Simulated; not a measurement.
## Simulated STM of Pb(110)-(2x1)-Ce, longbridge site

Aim: Tersoff-Hamann images and vacuum spectra of Pb(110)-(2x1)-Ce, longbridge site.

Program: an electronic-structure code. Level of theory: plane-wave DFT, PBE, built-in PAW, in the first sound run; inputs show where later runs differ. Results are calculated unless marked as measured.

## Step 1: Starting point

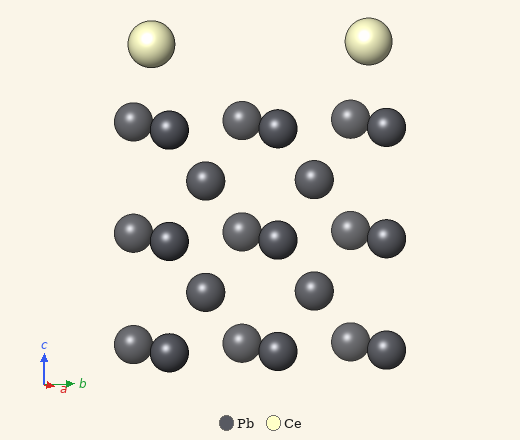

Start, viewed from the side, with the c axis up; lead dark grey, cerium light yellow. Some periodic images of atoms are drawn too.

The cell holds 11 atoms: 10 Pb and 1 Ce. Cell: a = 4.950 Å, b = 7.000 Å, c = 26.572 Å, α = 90.0°, β = 90.0°, γ = 90.0°. Vacuum lies along c.

## Step 2: Relaxing the slab

The structure is relaxed first, because levels and dipoles at a surface follow the positions of the outer atoms.

Input file input.yaml:

```yaml
crystal:
  lattice:
    - [4.95, 0.0, 0.0]
    - [0.0, 7.0003571337, 0.0]
    - [0.0, 0.0, 26.5721998583]
  atoms:
    - { symbol: Pb, position: [0.0, 0.0, 0.3198831879] }
    - { symbol: Pb, position: [0.0, 0.5, 0.3198831879] }
    - { symbol: Pb, position: [0.5, 0.25, 0.3857448513] }
    - { symbol: Pb, position: [0.5, 0.75, 0.3857448513] }
    - { symbol: Pb, position: [0.0, 0.0, 0.4516065147] }
    - { symbol: Pb, position: [0.0, 0.5, 0.4516065147] }
    - { symbol: Pb, position: [0.5, 0.25, 0.5174681782] }
    - { symbol: Pb, position: [0.5, 0.75, 0.5174681782] }
    - { symbol: Pb, position: [0.0, 0.0, 0.5833298416] }
    - { symbol: Pb, position: [0.0, 0.5, 0.5833298416] }
    - { symbol: Ce, position: [0.5, 0.0, 0.6801168121] }
kpoints:
  mp_grid: { grid: [6, 4, 1] }
hamiltonian:
  xc: pbe
scf:
  occupations: { method: fermi_dirac, width: 0.1 }
  convergence: { dr2_threshold: 1.0e-08 }
efield:
  axis: 3
  dipole_correction: true
  ramp_position: 0.97
  ramp_width: 0.06
relax:
  f_tol: 0.015
  max_steps: 90
  constraints: [{ sites: [0, 1, 2, 3] }]
output:
  write_potential: true
  write_density: true
  volumetric_format: npy
```

Run with:

```bash
> dft run input.yaml --threads 4 --pin off --max-ram 6144MiB --backend cpu --events-out ev --progress --plain --runs-dir out
```

Numbers of over 12 decimals in the logs are rounded to 6 here.

Log:

```text
Engine: dft, aarch64-unknown-linux-gnu
Pseudopotentials: kind: paw
Pseudopotential: Pb, paw, valence charge 14, recommended cutoff 420 eV (normal), Pb.paw
Pseudopotential: Ce, paw, valence charge 12, recommended cutoff 420 eV (normal), Ce.paw
Functional definition: PBE
  parameter kappa = 0.804
  parameter beta = 0.066725
  exchange = pbe_x(kappa = kappa, mu = beta*pi^2/3)
  correlation = pbe_c(beta = beta)
Crystal: 11 atoms, lattice volume = 920.774 Å³
Basis set: ecut = 420 eV, 18035 PW (Γ), exchange–correlation on 72×96×360 points (8 copies of the dense FFT grid, shifted against one another)
Bands: 92, of which v1, the nominal top of the filled ones, is band 76 counted from 1 (75 counted from 0)
Symmetry: 4 space group operations
Space group: Pmm2 (ITA 25), of the structure as read, at distance tolerance 9.7e-5 Å
k-points: 12 of 24
Non-local potential: Pb, projectors of the file, l = 0: 2, l = 1: 2, l = 2: 2, l = 3: 2
Non-local potential: Ce, projectors of the file, l = 0: 3, l = 1: 2, l = 2: 2, l = 3: 3
PAW form: soft (Blöchl's): semilocal exchange-correlation on the pseudo side does not see the compensation charge
PAW one-centre angular grid: Pb, 590 points (default); XC on 64 Gauss nodes
PAW one-centre angular grid: Ce, 590 points (default); XC on 64 Gauss nodes
Initial density: superposition of atomic densities (neutral atoms: chi_scale 0, normalization atom), corrected by the library's trained network
Initial wavefunctions: pseudopotential atomic-orbital guess
Functional: x = pbe(κ = 0.804, μ = 0.219515), c = pbe(β = 0.066725)
SCF iter   1: F=—  HF=-125636.528987 eV  |F-HF|=—  |Δ(HF+E_count)|=         —  Δρ=3.14e-2  dr2=2.78e1  ethr=1.77e-3  p=0.268 e·Å  D=5.28e-2 V/Å  ΔV_dip=-1.40 eV  dr2_dipole=9.36e0  V_vac-E_F(+/−)=2.47/3.88 eV  ⟨swp⟩=6.9  Hψ=4156  notcnv=0
efield: sawtooth ramp at fractional position 0.9700 (set: `efield.ramp_position`, or a place that a band, a saddle search or an elastic batch's reference lends), width 0.0600; the density the first Hamiltonian is built on has a dipole p = 0.268 e·Å; the dipole correction subtracts the counter field D = 5.28e-2 V/Å, which shifts the + side's vacuum level by -1.40 eV against the − side's; the planar-averaged density in the ramp window peaks in size at 1.5e-5 e/Å³
preconditioner: auto → LDOS  [metal: Δε(μ)=0.033 eV  Ē_g=14.020 eV  σ=0.100 eV  W_gap=0.08  n_scr=130 (ndim 8)  ℏωp=15.0 eV  f_vac=0.532  D(μ)=28.10/eV (n_scr^D=204)  β→1.0]
SCF iter   2: F=—  HF=-125636.280849 eV  |F-HF|=—  |Δ(HF+E_count)|=   2.48e-1  Δρ=2.07e-3  dr2=8.80e-2  ethr=1.77e-3  p=0.180 e·Å  D=3.54e-2 V/Å  ΔV_dip=-0.94 eV  dr2_dipole=1.21e-3  V_vac-E_F(+/−)=2.59/3.54 eV  ⟨swp⟩=2.6  Hψ=1333  notcnv=0
SCF iter   3: F=—  HF=-125636.310407 eV  |F-HF|=—  |Δ(HF+E_count)|=   2.96e-2  Δρ=4.99e-3  dr2=1.73e-1  ethr=5.79e-5  p=0.180 e·Å  D=3.53e-2 V/Å  ΔV_dip=-0.94 eV  dr2_dipole=2.92e-8  V_vac-E_F(+/−)=2.63/3.57 eV  ⟨swp⟩=2.2  Hψ=2227  notcnv=0
SCF iter   4: F=—  HF=-125636.324312 eV  |F-HF|=—  |Δ(HF+E_count)|=   1.39e-2  Δρ=5.31e-3  dr2=1.75e-1  ethr=5.79e-5  p=0.182 e·Å  D=3.58e-2 V/Å  ΔV_dip=-0.95 eV  dr2_dipole=1.20e-2  V_vac-E_F(+/−)=2.64/3.59 eV  ⟨swp⟩=2.1  Hψ=2199  notcnv=0
SCF iter   5: F=—  HF=-125636.291104 eV  |F-HF|=—  |Δ(HF+E_count)|=   3.32e-2  Δρ=7.62e-4  dr2=7.81e-3  ethr=5.79e-5  p=0.181 e·Å  D=3.56e-2 V/Å  ΔV_dip=-0.95 eV  dr2_dipole=7.64e-4  V_vac-E_F(+/−)=2.62/3.57 eV  ⟨swp⟩=2.0  Hψ=1330  notcnv=0
SCF iter   6: F=—  HF=-125636.293135 eV  |F-HF|=—  |Δ(HF+E_count)|=   2.03e-3  Δρ=8.54e-4  dr2=3.42e-3  ethr=5.14e-6  p=0.183 e·Å  D=3.59e-2 V/Å  ΔV_dip=-0.95 eV  dr2_dipole=4.65e-6  V_vac-E_F(+/−)=2.62/3.58 eV  ⟨swp⟩=2.1  Hψ=1939  notcnv=0
SCF iter   7: F=—  HF=-125636.292404 eV  |F-HF|=—  |Δ(HF+E_count)|=   7.32e-4  Δρ=2.60e-4  dr2=7.17e-4  ethr=2.25e-6  p=0.183 e·Å  D=3.60e-2 V/Å  ΔV_dip=-0.96 eV  dr2_dipole=6.57e-6  V_vac-E_F(+/−)=2.62/3.58 eV  ⟨swp⟩=2.0  Hψ=1503  notcnv=0
SCF iter   8: F=—  HF=-125636.292441 eV  |F-HF|=—  |Δ(HF+E_count)|=   3.73e-5  Δρ=1.17e-4  dr2=2.68e-4  ethr=4.72e-7  p=0.183 e·Å  D=3.60e-2 V/Å  ΔV_dip=-0.96 eV  dr2_dipole=2.72e-5  V_vac-E_F(+/−)=2.62/3.58 eV  ⟨swp⟩=2.0  Hψ=2035  notcnv=0
SCF iter   9: F=—  HF=-125636.292520 eV  |F-HF|=—  |Δ(HF+E_count)|=   7.94e-5  Δρ=3.44e-5  dr2=3.46e-5  ethr=1.77e-7  p=0.183 e·Å  D=3.60e-2 V/Å  ΔV_dip=-0.96 eV  dr2_dipole=2.59e-7  V_vac-E_F(+/−)=2.62/3.58 eV  ⟨swp⟩=2.0  Hψ=1299  notcnv=0
SCF iter  10: F=—  HF=-125636.292559 eV  |F-HF|=—  |Δ(HF+E_count)|=   3.90e-5  Δρ=2.30e-5  dr2=1.04e-5  ethr=2.28e-8  p=0.183 e·Å  D=3.60e-2 V/Å  ΔV_dip=-0.96 eV  dr2_dipole=1.02e-6  V_vac-E_F(+/−)=2.62/3.58 eV  ⟨swp⟩=2.2  Hψ=2153  notcnv=0
SCF iter  11: F=—  HF=-125636.292719 eV  |F-HF|=—  |Δ(HF+E_count)|=   1.60e-4  Δρ=6.21e-6  dr2=9.16e-7  ethr=6.85e-9  p=0.183 e·Å  D=3.60e-2 V/Å  ΔV_dip=-0.96 eV  dr2_dipole=5.82e-9  V_vac-E_F(+/−)=2.62/3.58 eV  ⟨swp⟩=2.2  Hψ=2145  notcnv=0
SCF iter  12: F=—  HF=-125636.292719 eV  |F-HF|=—  |Δ(HF+E_count)|=   6.94e-8  Δρ=2.42e-6  dr2=1.64e-7  ethr=6.03e-10  p=0.183 e·Å  D=3.60e-2 V/Å  ΔV_dip=-0.96 eV  dr2_dipole=8.51e-8  V_vac-E_F(+/−)=2.62/3.58 eV  ⟨swp⟩=2.1  Hψ=2143  notcnv=0
SCF iter  13: F=—  HF=-125636.292720 eV  |F-HF|=—  |Δ(HF+E_count)|=   5.47e-7  Δρ=3.99e-6  dr2=1.06e-7  ethr=1.08e-10  p=0.183 e·Å  D=3.60e-2 V/Å  ΔV_dip=-0.96 eV  dr2_dipole=2.55e-9  V_vac-E_F(+/−)=2.62/3.58 eV  ⟨swp⟩=2.2  Hψ=2164  notcnv=0
SCF iter  14: F=—  HF=-125636.292720 eV  |F-HF|=—  |Δ(HF+E_count)|=   6.93e-8  Δρ=1.80e-6  dr2=3.18e-8  ethr=6.97e-11  p=0.183 e·Å  D=3.60e-2 V/Å  ΔV_dip=-0.96 eV  dr2_dipole=4.02e-10  V_vac-E_F(+/−)=2.62/3.58 eV  ⟨swp⟩=2.0  Hψ=1651  notcnv=0
SCF iter  15: F=—  HF=-125636.292720 eV  |F-HF|=—  |Δ(HF+E_count)|=   5.38e-8  Δρ=9.28e-7  dr2=1.14e-8  ethr=6.58e-12  p=0.183 e·Å  D=3.60e-2 V/Å  ΔV_dip=-0.96 eV  dr2_dipole=2.34e-14  V_vac-E_F(+/−)=2.62/3.58 eV  ⟨swp⟩=10.5  Hψ=7927  notcnv=0
SCF iter  16: F=—  HF=-125636.292720 eV  |F-HF|=—  |Δ(HF+E_count)|=   9.97e-9  Δρ=1.42e-6  dr2=1.04e-8  ethr=6.58e-12  p=0.183 e·Å  D=3.60e-2 V/Å  ΔV_dip=-0.96 eV  dr2_dipole=2.41e-12  V_vac-E_F(+/−)=2.62/3.58 eV  ⟨swp⟩=9.9  Hψ=7694  notcnv=0
SCF iter  17: F=-125636.292720 eV  HF=-125636.292720 eV  |F-HF|=1.47e-8  |Δ(HF+E_count)|=   1.33e-8  Δρ=2.36e-7  dr2=5.06e-10  ethr=6.58e-12  p=0.183 e·Å  D=3.60e-2 V/Å  ΔV_dip=-0.96 eV  dr2_dipole=5.36e-12  V_vac-E_F(+/−)=2.62/3.58 eV  ⟨swp⟩=9.7  Hψ=7575  notcnv=0
SCF 1 converged in 17 iterations: F = -125636.292720 eV  dr2 = 5.06e-10
[...]
relax step   6: F+E_penalty+E_count = -125637.07969953 eV  Δ(F+E_penalty+E_count) = -5.398e-2 eV  max|allowed force component| = 5.635e-2 eV/Å  Δτ_max = 0.1927 Å  (14 SCF iters, accepted)
[...]
relax step   7: F+E_penalty+E_count = -125637.08963807 eV  Δ(F+E_penalty+E_count) = -9.939e-3 eV  max|allowed force component| = 3.234e-2 eV/Å  Δτ_max = 0.1349 Å  (14 SCF iters, accepted)
[...]
relax step   8: F+E_penalty+E_count = -125637.08995878 eV  Δ(F+E_penalty+E_count) = -3.207e-4 eV  max|allowed force component| = 3.695e-2 eV/Å  Δτ_max = 0.0186 Å  (10 SCF iters, accepted)
SCF iter   1: F=—  HF=-125637.090161 eV  |F-HF|=—  |Δ(HF+E_count)|=         —  Δρ=9.69e-5  dr2=2.51e-4  ethr=3.64e-5  p=0.220 e·Å  D=4.32e-2 V/Å  ΔV_dip=-1.15 eV  dr2_dipole=5.49e-5  V_vac-E_F(+/−)=2.48/3.63 eV  ⟨swp⟩=2.0  Hψ=1723  notcnv=0
efield: sawtooth ramp at fractional position 0.9700 (set: `efield.ramp_position`, or a place that a band, a saddle search or an elastic batch's reference lends), width 0.0600; the density the first Hamiltonian is built on has a dipole p = 0.220 e·Å; the dipole correction subtracts the counter field D = 4.32e-2 V/Å, which shifts the + side's vacuum level by -1.15 eV against the − side's; the planar-averaged density in the ramp window peaks in size at 5.9e-7 e/Å³
preconditioner: auto → LDOS  [metal: Δε(μ)=0.090 eV  Ē_g=14.241 eV  σ=0.100 eV  W_gap=0.21  n_scr=130 (ndim 8)  ℏωp=15.0 eV  f_vac=0.558  D(μ)=17.04/eV (n_scr^D=104)  β→1.0]
SCF iter   2: F=—  HF=-125637.090221 eV  |F-HF|=—  |Δ(HF+E_count)|=   6.08e-5  Δρ=2.05e-4  dr2=2.41e-4  ethr=1.65e-7  p=0.220 e·Å  D=4.32e-2 V/Å  ΔV_dip=-1.15 eV  dr2_dipole=9.19e-6  V_vac-E_F(+/−)=2.48/3.63 eV  ⟨swp⟩=2.3  Hψ=2206  notcnv=0
SCF iter   3: F=—  HF=-125637.090242 eV  |F-HF|=—  |Δ(HF+E_count)|=   2.10e-5  Δρ=2.43e-4  dr2=2.79e-4  ethr=1.58e-7  p=0.220 e·Å  D=4.32e-2 V/Å  ΔV_dip=-1.15 eV  dr2_dipole=7.39e-6  V_vac-E_F(+/−)=2.48/3.63 eV  ⟨swp⟩=2.0  Hψ=2074  notcnv=0
SCF iter   4: F=—  HF=-125637.090162 eV  |F-HF|=—  |Δ(HF+E_count)|=   8.04e-5  Δρ=8.51e-5  dr2=3.96e-5  ethr=1.58e-7  p=0.220 e·Å  D=4.32e-2 V/Å  ΔV_dip=-1.15 eV  dr2_dipole=1.04e-6  V_vac-E_F(+/−)=2.48/3.63 eV  ⟨swp⟩=1.8  Hψ=1114  notcnv=0
SCF iter   5: F=—  HF=-125637.090166 eV  |F-HF|=—  |Δ(HF+E_count)|=   3.70e-6  Δρ=2.37e-5  dr2=2.88e-6  ethr=2.60e-8  p=0.220 e·Å  D=4.32e-2 V/Å  ΔV_dip=-1.15 eV  dr2_dipole=1.20e-9  V_vac-E_F(+/−)=2.48/3.63 eV  ⟨swp⟩=2.0  Hψ=1205  notcnv=0
SCF iter   6: F=—  HF=-125637.090310 eV  |F-HF|=—  |Δ(HF+E_count)|=   1.44e-4  Δρ=4.04e-6  dr2=1.44e-7  ethr=1.89e-9  p=0.220 e·Å  D=4.32e-2 V/Å  ΔV_dip=-1.15 eV  dr2_dipole=3.07e-9  V_vac-E_F(+/−)=2.48/3.63 eV  ⟨swp⟩=2.1  Hψ=2134  notcnv=0
SCF iter   7: F=—  HF=-125637.090310 eV  |F-HF|=—  |Δ(HF+E_count)|=   5.63e-8  Δρ=2.35e-6  dr2=8.65e-8  ethr=9.47e-11  p=0.220 e·Å  D=4.32e-2 V/Å  ΔV_dip=-1.15 eV  dr2_dipole=2.77e-9  V_vac-E_F(+/−)=2.48/3.63 eV  ⟨swp⟩=2.1  Hψ=1754  notcnv=0
SCF iter   8: F=—  HF=-125637.090310 eV  |F-HF|=—  |Δ(HF+E_count)|=   5.94e-8  Δρ=3.91e-6  dr2=7.39e-8  ethr=5.69e-11  p=0.220 e·Å  D=4.32e-2 V/Å  ΔV_dip=-1.15 eV  dr2_dipole=3.97e-10  V_vac-E_F(+/−)=2.48/3.63 eV  ⟨swp⟩=2.0  Hψ=1737  notcnv=0
SCF iter   9: F=-125637.090310 eV  HF=-125637.090310 eV  |F-HF|=1.28e-9  |Δ(HF+E_count)|=   2.32e-8  Δρ=2.56e-7  dr2=1.67e-9  ethr=6.58e-12  p=0.220 e·Å  D=4.32e-2 V/Å  ΔV_dip=-1.15 eV  dr2_dipole=7.54e-10  V_vac-E_F(+/−)=2.48/3.63 eV  ⟨swp⟩=8.9  Hψ=7937  notcnv=0
SCF 9 converged in 9 iterations: F = -125637.090310 eV  dr2 = 1.67e-9
relax step   9: F+E_penalty+E_count = -125637.09030983 eV  Δ(F+E_penalty+E_count) = -3.510e-4 eV  max|allowed force component| = 8.290e-3 eV/Å  Δτ_max = 0.0078 Å  (9 SCF iters, accepted)
NSCF: frozen V_eff on 12 k-points
the band table was solved once a step of the walk had ended and its energy, with any forces and stress, was formed, with the checks that follow a solve (4606 applications of the Hamiltonian). They found nothing against the state; the energy, forces and stress were not computed again (output.eigenvalues in the input reference)
WARN: The output density's exchange-correlation potential varies sharply where the density is thin. Do not read a vacuum level from v_tot or v_xc, or from such a field of the output density. On a cell that repeats whose density bears no net charge and no dipole along the vacuum's axis use v_es (v_loc + v_h of the components); under efield.dipole_correction with no amplitude use v_es + v_field, which holds any externa [...]
SCF converged after 9 iterations
Free energy (F): -125637.090310 eV
Harris-Foulkes:  -125637.090310 eV  (|F-HF|=1.28e-9)
Internal energy: -125636.489465 eV  (E = F + TS)
E sigma→0 (E₀):  -125636.789888 eV
Entropy (-TS):   -0.600844 eV (-54.622 meV/atom)
Fermi energy:    2.210308 eV
Dipole field:    D = 0.043258 V/Å  (p = 0.220117 e·Å, saw-weighted, corrected)
Work function:   Φ+ = 2.4807 eV   Φ− = 3.6301 eV
Levels:          The Fermi level and band energies are counted from a zero that moves with the ramp; work functions are not
--- Per-component energies (eV) ---
  E_band       = -1746.871338
  E_kinetic    = 3244.317851
  E_local      = -119605.490308  (includes V_loc(G=0)·N_el)
  E_nonlocal   = 3470.817150
  E_hartree    = 58008.370811
  E_xc         = -2419.537398
  E_vxc        = -1557.737575  (∫ρ·V_xc dr)
  E_paw        = -109542.816980  (= ΣΔE_a)
  E_vpaw       = -3321.179425  (= ΣTr[D̂ρ^β])
  E_aug_tail   = 0.000482  (compensation charges beyond the density's cutoff)
  E_efield     = 0.004761  (sawtooth field / dipole correction)
  E_vefield    = 5.670847  (∫n·V_field dr)
  E_ewald      = 41207.844167
  E_smearing   = -0.600844  (= −TS)
  E_closure    = -0.000000  (closes the sum)
  Σ components = -125637.090310   (vs F -125637.090310, Δ=0.00e0)
--- Forces (eV/Å), atoms counted from 1 ---
  atom   1  Pb     0.00000000     0.00000000     0.19983252
  atom   2  Pb     0.00000000     0.00000000     0.28332025
  atom   3  Pb     0.00000000     0.13583582    -0.23969790
  atom   4  Pb     0.00000000    -0.13583582    -0.23969790
  atom   5  Pb     0.00000000     0.00000000    -0.00619189
  atom   6  Pb     0.00000000     0.00000000     0.00015075
  atom   7  Pb     0.00000000     0.00197565    -0.00335188
  atom   8  Pb     0.00000000    -0.00197565    -0.00335188
  atom   9  Pb     0.00000000     0.00000000    -0.00217406
  atom  10  Pb     0.00000000     0.00000000     0.00285730
  atom  11  Ce     0.00000000     0.00000000     0.00828971
  max |Σ_I F_I| component: 1.50e-5 eV/Å
--- Band table (eV; the first three rows and the last of 12) ---
  k-point 0: bands = [... 72 lower, 1.0782, 2.0350, 2.0526, 2.2994, 2.4382, 2.4465, 2.4610, 2.4693, ... 12 higher]
  k-point 1: bands = [... 72 lower, 1.4223, 2.0312, 2.0985, 2.2797, 2.3581, 2.4231, 2.4495, 2.4784, ... 12 higher]
  k-point 2: bands = [... 72 lower, 1.4900, 1.5012, 2.1243, 2.2393, 2.3406, 2.3928, 2.4536, 2.4578, ... 12 higher]
  k-point 11: bands = [... 72 lower, 1.1952, 1.3578, 1.8229, 1.9295, 2.3288, 2.3344, 2.4150, 2.4279, ... 12 higher]
--- Relaxed structure (9 steps of the walk, 9 accepted, 0 SCFs on fresh bases) ---
  F+E_penalty+E_count = -125637.09030983 eV   max|allowed force component| = 8.290e-3 eV/Å
  atoms:
    - { symbol: Pb, position: [0.0, 0.0, 0.3198831879] }
    - { symbol: Pb, position: [0.0, 0.5, 0.3198831879] }
    - { symbol: Pb, position: [0.5, 0.25, 0.3857448513] }
    - { symbol: Pb, position: [0.5, 0.750000, 0.3857448513] }
    - { symbol: Pb, position: [0.0, 0.0, 0.446147] }
    - { symbol: Pb, position: [0.0, 0.5, 0.454278] }
    - { symbol: Pb, position: [0.5, 0.266600, 0.524408] }
    - { symbol: Pb, position: [0.5, 0.733400, 0.524408] }
    - { symbol: Pb, position: [0.0, 0.0, 0.571349] }
    - { symbol: Pb, position: [0.0, 0.5, 0.597284] }
    - { symbol: Ce, position: [0.5, 0.0, 0.638911] }
```

Wall time 4.7 min (4 threads of Arm Neoverse V2, shared host); peak memory 2.2 GiB.

This run has no spin polarisation, although Ce can carry a moment.

Step by step:

```
step  energy less that of the first step (eV)  largest force component (eV/Å)
   1                                   0.0000                          1.1838
   2                                  -0.2752                          1.0986
   3                                  -0.5240                          0.7776
   4                                  -0.6563                          0.3259
   5                                  -0.7330                          0.1672
   6                                  -0.7870                          0.0564
   7                                  -0.7969                          0.0323
   8                                  -0.7972                          0.0369
   9                                  -0.7976                          0.0083
```

The run keeps the 4 symmetry operations that it works with, so distortions that break them were not tested.

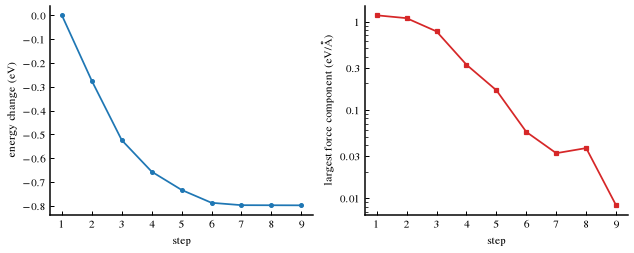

Energy and largest force along the relaxation.

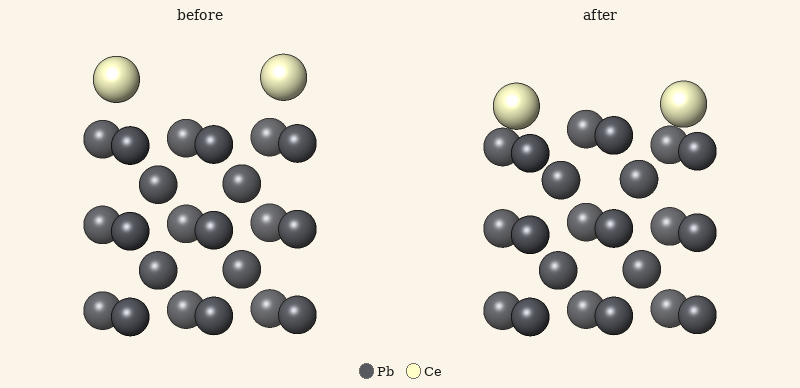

The structure before and after the relaxation, drawn at the same scale.

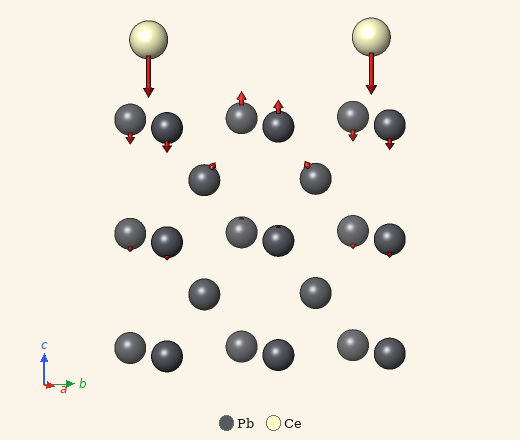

Displacements in the relaxation, exaggerated; the longest in the cell stands for 1.09 Å. Some periodic images of atoms are drawn too.

The atoms that moved most (Å):

```
atom     dx      dy      dz  length
Ce11  0.000   0.000  -1.095   1.095
Pb10  0.000   0.000   0.371   0.371
 Pb9  0.000   0.000  -0.318   0.318
 Pb7  0.000   0.116   0.184   0.218
 Pb8  0.000  -0.116   0.184   0.218
 Pb5  0.000   0.000  -0.145   0.145
 Pb6  0.000   0.000   0.071   0.071
```

This step gave:

```
energy at zero smearing        : -125636.7899 eV
work function, upper face      : 2.481 eV
work function, lower face      : 3.630 eV
dipole along the normal        : 0.2201 e·Å
step between the vacuum levels : -1.149 eV
```

The relaxation took 9 steps and lowered the energy by 0.80 eV; the largest force on the free atoms ends at 0.0083 eV/Å.

The work function of the upper face is 2.48 eV.

(Part 1 of 3 ends here.)

[Logs are printed without paths, hosts, clocks, repeated set-up lines and the standing remarks that a program may print on its own settings, such as how far it seeks lower states.]

[Hosts, paths, dates, database ids (printed as entryN), source tags and the programs' standing remarks are cut or masked in the printed files.]
